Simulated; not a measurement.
SiNH7SO: several calculations on one system

### Relaxation

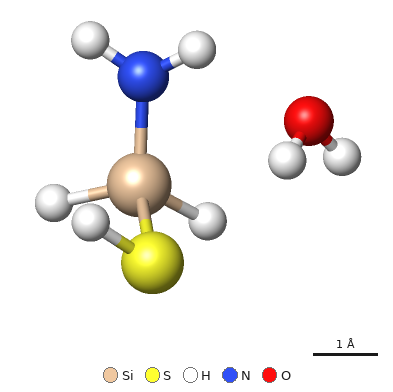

SiNH7SO, before the relaxation. A ball-and-stick model, seen at a tilt.

The run was meant to prepare an end point of a later path (reaction) calculation, from a guessed geometry; whether the relaxed structure still is that end point isn't judged here.

Method: RKS r2SCAN-D4/def2-SVP.

Input
```yaml
crystal:
  periodic: [false, false, false]
  atoms:
    - { symbol: Si, position_ang: [-0.958304, 0.377923, 0.294711] }
    - { symbol: S, position_ang: [-0.156099, -0.834458, 1.904939] }
    - { symbol: H, position_ang: [-1.710049, -0.651139, -0.477227] }
    - { symbol: H, position_ang: [-1.906696, 1.364415, 0.889933] }
    - { symbol: "N", position_ang: [0.138874, 1.301423, -0.635388] }
    - { symbol: H, position_ang: [1.258605, -1.548019, -0.227305] }
    - { symbol: O, position_ang: [1.14345, -1.325932, -1.16507] }
    - { symbol: H, position_ang: [0.52549, 0.175082, 2.491051] }
    - { symbol: H, position_ang: [0.872766, 0.821129, -1.149831] }
    - { symbol: H, position_ang: [0.308179, 2.282878, -0.456026] }
    - { symbol: H, position_ang: [0.483786, -1.963404, -1.469786] }
basis:
  gaussian: { orbitals: def2-SVP }
hamiltonian:
  xc: r2scan
  dispersion: d4
relax:
  f_tol: 0.03
  max_steps: 50
```

Command:
```bash
dft run input.yaml --threads 2 --pin off --max-ram 3072MiB --backend cpu --events-out ev --progress --plain --runs-dir out
```

What does the optimiser find from here?

Answer. Over 10 accepted moves (11 points after the start) the energy falls by 0.035 eV. The largest force component goes from 0.24 to 0.021 eV/Å. The line search rejected the trial step at point 1 of the run, counted from 0. The atom that moves furthest after the best rigid fit is H11 (0.32 Å). Largest moves by element: H 0.32 Å, O 0.23 Å, Si 0.14 Å, N 0.14 Å, S 0.11 Å. Some distances before and after: Si1–S2 2.169 → 2.195 Å, N5–H9 1.017 → 1.023 Å, H6–O7 0.971 → 0.975 Å. Bond angles that change, for instance: Si1–N5–H9 118.9° → 116.0°, H3–Si1–N5 114.5° → 112.0°, H9–N5–H10 115.3° → 112.8°.

Final geometry:

```xyz
11

Si   -1.0727    0.4620    0.3228
S    -0.2055   -0.8850    1.8240
H    -1.9380   -0.4966   -0.4185
H    -1.8802    1.5033    1.0182
N     0.0268    1.2669   -0.7142
H     1.1998   -1.4082   -0.1605
O     1.3641   -1.3224   -1.1177
H     0.5861    0.0518    2.3940
H     0.7022    0.6726   -1.2010
H     0.4140    2.1677   -0.4505
H     0.8034   -2.0122   -1.4966
```

The end point in the same view:

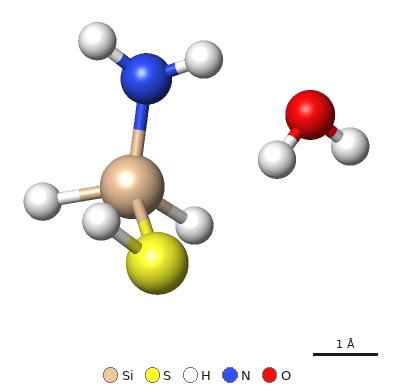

### Relaxation

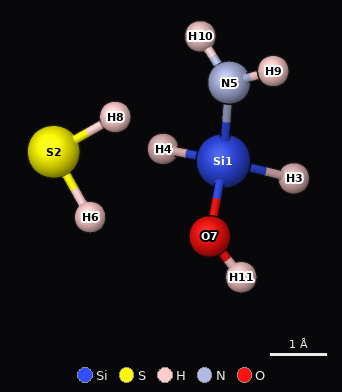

This is the input geometry for a relaxation of SiNH7SO. The picture is a ball-and-stick view, seen at a tilt.

The run was meant to prepare an end point of a later path (reaction) calculation, from a guessed geometry; whether the relaxed structure still is that end point isn't judged here.

Computed with RKS r2SCAN-D4/def2-SVP.

Input
```yaml
crystal:
  periodic: [false, false, false]
  atoms:
    - { symbol: Si, position_ang: [-0.786616, 0.038314, -0.611637] }
    - { symbol: S, position_ang: [0.801092, -0.592152, 2.407102] }
    - { symbol: H, position_ang: [-1.523755, 0.06615, -1.916295] }
    - { symbol: H, position_ang: [-1.749975, 0.076934, 0.513195] }
    - { symbol: "N", position_ang: [0.275833, 1.375094, -0.407013] }
    - { symbol: H, position_ang: [0.732514, -1.597913, 1.500496] }
    - { symbol: O, position_ang: [0.145451, -1.416218, -0.683658] }
    - { symbol: H, position_ang: [1.285214, 0.237896, 1.454554] }
    - { symbol: H, position_ang: [0.883917, 1.712695, -1.146289] }
    - { symbol: H, position_ang: [0.091968, 2.089733, 0.288815] }
    - { symbol: H, position_ang: [-0.155643, -1.990633, -1.399271] }
basis:
  gaussian: { orbitals: def2-SVP }
hamiltonian:
  xc: r2scan
  dispersion: d4
relax:
  f_tol: 0.03
  max_steps: 50
```

Run as
```bash
dft run input.yaml --threads 2 --pin off --max-ram 3072MiB --backend cpu --events-out ev --progress --plain --runs-dir out
```

Question: Where does the relaxation end?

Answer: S2 moves most after the best rigid fit: 0.42 Å. By element the largest moves are S 0.42 Å, H 0.31 Å, O 0.16 Å, Si 0.14 Å, N 0.07 Å. Near-neighbour distances that change, for instance: Si1–O7 1.729 → 1.676 Å, Si1–H4 1.481 → 1.488 Å. Among the angles between lasting bonds that change: Si1–O7–H11 111.3° → 115.8°. The energy falls by 1.82 kcal/mol in 6 accepted moves (7 points after the start). The largest force component goes from 1 to 0.024 eV/Å. The line search rejected the trial step at point 2 of the run, counted from 0. The run took 18 s on 2 threads of Intel(R) Xeon(R) Platinum 8488C (Sapphire Rapids), with other jobs on the host, peak memory 0.19 GiB.

Step by step:

```
step  E − E(0), kcal/mol  largest force component, eV/Å      note
   0                0.00                         0.9971          
   1               -1.14                         0.6499          
   2               -0.18                         0.9795  rejected
   3               -1.67                         0.1966          
   4               -1.77                         0.0854          
   5               -1.80                         0.0500          
   6               -1.81                         0.0641          
   7               -1.82                         0.0241
```

The structure at the end:

```xyz
11

Si   -0.8544    0.0643   -0.7311
S     1.1957   -0.7033    2.4932
H    -1.4368    0.1015   -2.1119
H    -1.9397    0.1620    0.2829
N     0.2093    1.3696   -0.3889
H     0.8618   -1.5829    1.5219
O    -0.0057   -1.3773   -0.6356
H     1.3139    0.2686    1.5576
H     0.9475    1.6783   -1.0119
H    -0.0354    2.0741    0.2978
H    -0.2562   -2.0550   -1.2740
```

After the run, drawn alike:

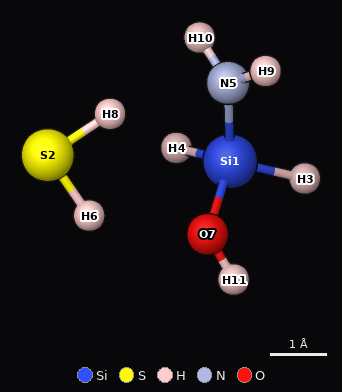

Limits of the set-up: the start holds two separate molecules, 2.3 Å apart at their closest, whose relative position is a soft coordinate.

### Path

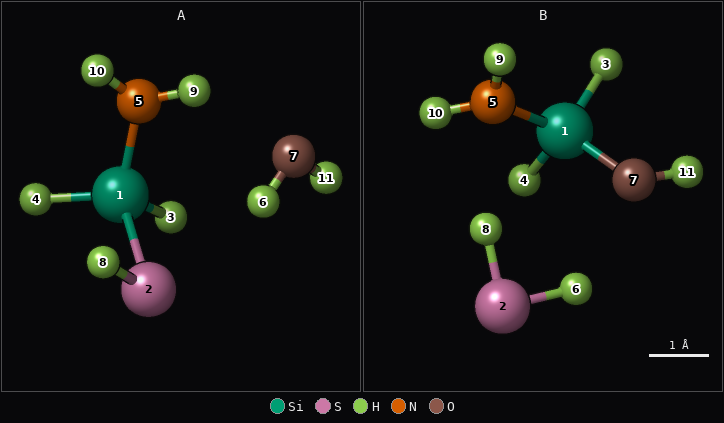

The two relaxed end points of a path for SiNH7SO. Style: ball-and-stick. Shown at a tilt.

Method: RKS r2SCAN-D4/def2-SVP.

Run with 9 movable images; climbing image; force threshold 0.03 eV/Å; iteration limit 53.

Start:
```xyz
11

Si   -1.0730    0.4617    0.3222
S    -0.2062   -0.8850    1.8239
H    -1.9376   -0.4971   -0.4196
H    -1.8812    1.5028    1.0172
N     0.0269    1.2669   -0.7142
H     1.2002   -1.4079   -0.1598
O     1.3650   -1.3220   -1.1169
H     0.5847    0.0519    2.3943
H     0.7026    0.6728   -1.2006
H     0.4137    2.1678   -0.4503
H     0.8048   -2.0120   -1.4962
```

End:
```xyz
11

Si   -0.8977    0.0684   -0.6768
S     1.3509   -0.7342    2.4034
H    -1.5631    0.1236   -2.0190
H    -1.9203    0.1378    0.4025
N     0.1731    1.3781   -0.3764
H     0.9666   -1.6002    1.4386
O    -0.0320   -1.3661   -0.6585
H     1.4035    0.2548    1.4798
H     0.8694    1.7048   -1.0373
H    -0.0357    2.0682    0.3362
H    -0.3147   -2.0352   -1.2925
```

Question: Predict the minimum-energy path and its barrier.

Answer: Forward barrier 109.2 kJ/mol, backward barrier 121.0 kJ/mol, with image 5 at the top; the reaction energy is −11.7 kJ/mol. Breaking: H6–O7 (0.97 → 1.27 at the top → 2.33 Å), Si1–S2 (2.20 → 2.70 at the top → 3.90 Å). Forming: S2–H6 (2.49 → 1.59 at the top → 1.35 Å), Si1–O7 (3.35 → 1.88 at the top → 1.68 Å). The band is converged.

Energies of the converged images:

```
image  path (Å)  E (kJ/mol)
    0      0.00         0.0
    1      0.51         1.1
    2      1.02         7.2
    3      1.52        27.9
    4      2.03        67.2
    5      2.54       109.2
    6      3.40        34.3
    7      4.27        -1.9
    8      5.13        -6.8
    9      5.99        -9.7
   10      6.86       -11.7
```

The geometry at the top of the path:

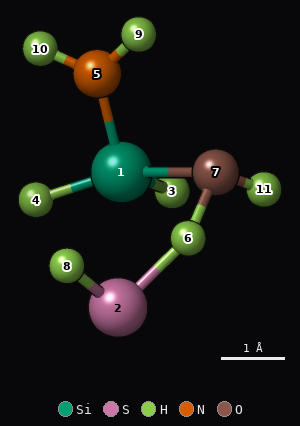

The run took 6.1 min on 2 threads of Intel(R) Xeon(R) Platinum 8488C (Sapphire Rapids), with other jobs on the host, peak memory 0.19 GiB.
